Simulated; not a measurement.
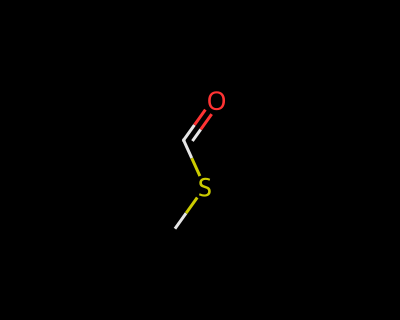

2D structure.

**Give its SMILES.**

CSC=O

**What is the molecular formula?**

C2H4OS.

**An optimisation with PBE0-D4/def2-TZVP gave a structure of which point group?**

Cs. Other conformers may differ.

The parts below concern this one geometry. Atoms keep their numbers from picture to picture. The geometry was computed by an optimisation with PBE0-D4/def2-TZVP.

**Electronic properties**

Properties computed with RKS PBE0-D4/def2-TZVPP.

What does the calculation give?

- HOMO energy (Kohn–Sham orbital): −7.56 eV
- LUMO energy (Kohn–Sham orbital): −0.78 eV
- HOMO–LUMO gap: 6.78 eV
- dispersion correction: −11.8 kJ/mol

**Charges**

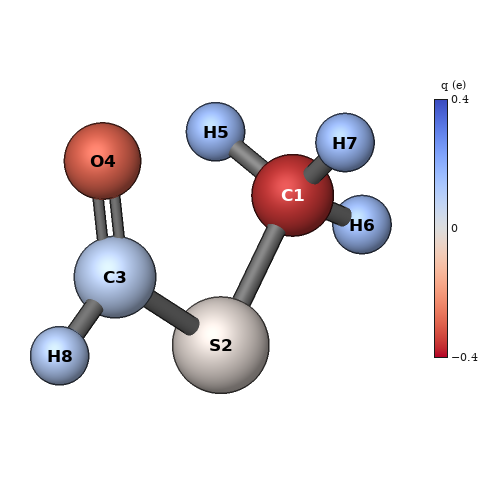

Atoms are coloured by their Mulliken charges. Properties computed with RKS PBE0-D4/def2-TZVP.

List the Mulliken charges.

| atom | value (e) |
| --- | --- |
| C1 | −0.36 |
| S2 | −0.02 |
| C3 | 0.09 |
| O4 | −0.29 |
| H5 | 0.16 |
| H6 | 0.15 |
| H7 | 0.16 |
| H8 | 0.11 |

**Dipole moment**

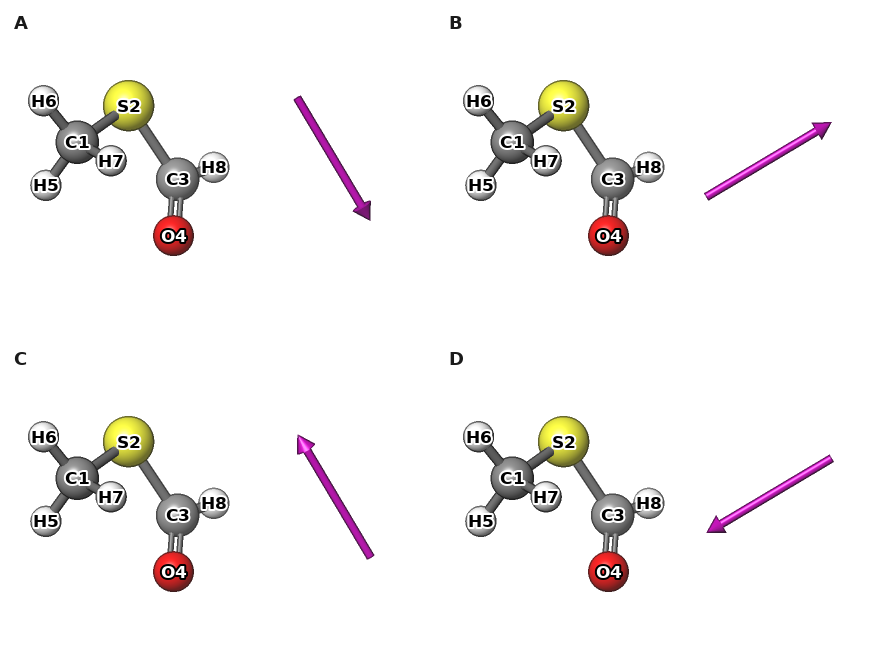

The same molecule four times, each with an arrow. Method: RKS PBE-D4/def2-TZVPP.

**Which arrow points along the dipole moment, from the negative to the positive end?**

C. The dipole moment is 1.67 D; it points from the side of O4 to the side of H6 (the outermost atoms at the two ends).

Mulliken values depend strongly on the basis set and can even reverse the polarity of a bond.

Wall time of the runs with 8 atoms in the input: PBE-D4/def2-TZVPP single point, 2.3 s; PBE0-D4/def2-TZVPP single point, 2.6 s; PBE0-D4/def2-TZVP relaxation, 33 s; PBE0-D4/def2-TZVP vibrational analysis, 93 s. They ran on 2 threads of Arm Neoverse V1. Launch command: `dft run in.yaml --threads 2 --pin off --events-out ev --progress --plain --max-ram 4352MiB`. This isn't a like-for-like benchmark. The hosts were shared, so the times are rough. The program was a development build.
